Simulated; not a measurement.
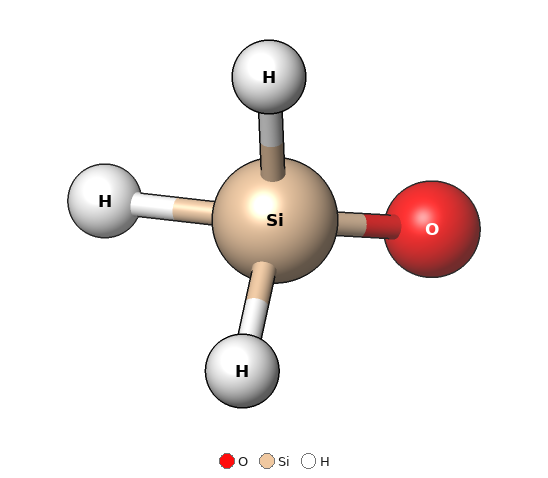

State: charge −1, singlet. The geometry was computed by an optimisation with PBE0-D4/def2-TZVPD. No frequency run is at hand to confirm it as a minimum. Level of theory: RKS PBE0-D4/def2-TZVPPD.

Predict the main results.

The species is H₃OSi⁻.
- HOMO energy (Kohn–Sham orbital): −1.29 eV

Run time: the PBE0-D4/def2-TZVPPD run behind this (5 atoms in its input) took 0.6 s of wall time on 2 threads of Intel Xeon 6975P-C. The host was shared, so the time is rough. The program was a development build.
